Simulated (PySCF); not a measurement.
# F$_{2}$HInSi$_{2}$ (SMILES F[Si]1(F)[Si][InH]1): what the fields show

Input file:

```
import pyscf.grad
from pyscf import gto, dft

mol = gto.M(
    atom=[
    ('F', (-1.665166, -0.469918, 2.218978)),
    ('F', (-1.936447, -1.718729, 0.041027)),
    ('In', (0.785323, -1.924964, -1.383626)),
    ('Si', (-0.785943, -0.980930, 0.956632)),
    ('Si', (1.391124, -0.683129, 0.692454)),
    ('H', (0.560767, -2.774734, -2.883524)),
],
    basis='def2-tzvpd',
    verbose=3,
    ecp={'In': 'def2-svp'},
    max_memory=3720,
)

myscf = dft.RKS(mol)
myscf.xc = 'pbe0'
myscf = myscf.density_fit(auxbasis='def2-universal-jkfit')
myscf.max_cycle = 100
myscf.conv_tol = 1e-09
myscf.grids.level = 3
myscf.kernel()
if not myscf.converged:
    myscf = myscf.newton().run(myscf.mo_coeff, myscf.mo_occ)

e_final = myscf.e_tot
print('E = %.10f Eh' % e_final)
grad = myscf.Gradients().kernel()
dip = myscf.dip_moment()
pop, q = myscf.mulliken_pop()
```

Command:

```sh
OMP_NUM_THREADS=2 python calc.py
```

Geometry: B3LYP-D3(BJ)/def2-SVP; core potentials replace the inner electrons of In.

Computed with PySCF 2.14.0, Gaussian-basis quantum chemistry of an isolated molecule with PySCF, energy and nuclear gradient, functional PBE0.

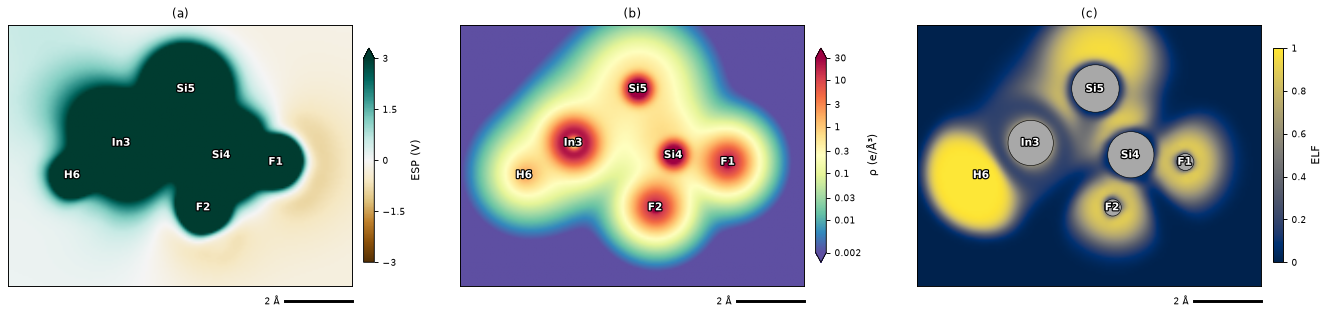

Figure 1. (a) electrostatic potential; (b) electron density; (c) ELF on the molecular plane. Grey discs cover the atomic cores in the ELF map.

**Describe what can be read from this map.**

- The section cuts through F, In, Si and H sites.
- Si–F (1.62 Å): ρ at the midpoint is about 1.1 e/Å³; the ELF peaks at about 0.85 in the valence shell of F, 0.6 Å from its nucleus, and is about 0.55 at the midpoint.
- Si–Si (2.21 Å): ρ at the midpoint is about 0.6 e/Å³; the ELF peaks at about 0.85 between the atoms; a shared electron pair.
- In–Si (2.49 Å): ρ is about 0.46 e/Å³ halfway; the ELF peaks at about 0.70 in the valence shell of Si, 1.1 Å from its nucleus, and is about 0.55 at the midpoint.
- In–H (1.74 Å): ρ is about 1.2 e/Å³ halfway; the ELF climbs to about 1 towards the hydrogen.
- The ELF also peaks beside F2, F1 and Si5, away from the bonds: lone-pair regions.
- In this plane, outside the dense part of the molecule, the potential is most negative (−0.9 V) near F1.

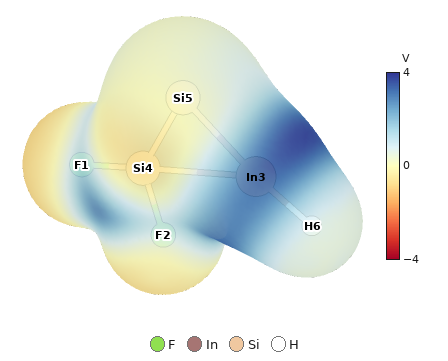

Figure 2. The molecular electrostatic potential painted on the density surface at 0.004 e/bohr³, seen at a tilt; red is negative and blue positive.

**Describe the electrostatic potential map.**

The most negative region (about −0.9 V) lies over F1, the most positive (about +3.7 V) over In3.

**How polar is the molecule by this calculation?**

Its dipole moment is 3.20 D.

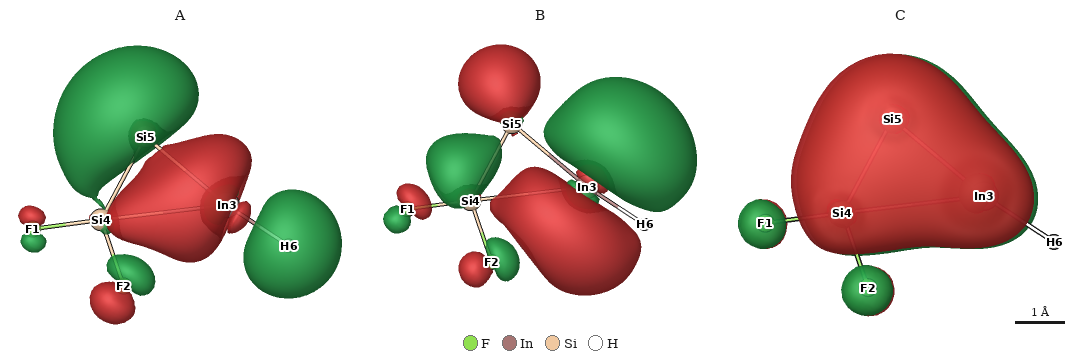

Figure 3. Three frontier orbitals at ±0.06 Å⁻³ᐟ² (green and red are the two phases), in no order.

**Which picture is the HOMO−1, the HOMO and the LUMO?**

A is the HOMO−1 (−7.33 eV). Its weight (Hirshfeld) is mainly on Si5 (about 50 %), In3 (about 25 %), H6 (about 10 %) and Si4 (about 10 %); it is symmetric in the molecular plane (an in-plane orbital: σ, lone-pair or in-plane π type). C is the HOMO (−5.94 eV). It lies mainly on Si5 (about 45 %), Si4 (about 30 %) and In3 (about 20 %); it changes sign across the molecular plane (π type); π-bonding across In3–Si4, In3–Si5 and Si4–Si5. B is the LUMO (−2.17 eV). By Hirshfeld shares it lies mainly on In3 (about 65 %), Si5 (about 15 %) and Si4 (about 10 %); it is symmetric in the molecular plane (an in-plane orbital: σ, lone-pair or in-plane π type).

**What is the HOMO–LUMO gap?**

3.77 eV between the orbital energies.

The PySCF run behind this (6 atoms in its input) took 35 s (wall time) on 2 threads of Arm Neoverse V2. The host was shared with other jobs, which can slow a run.
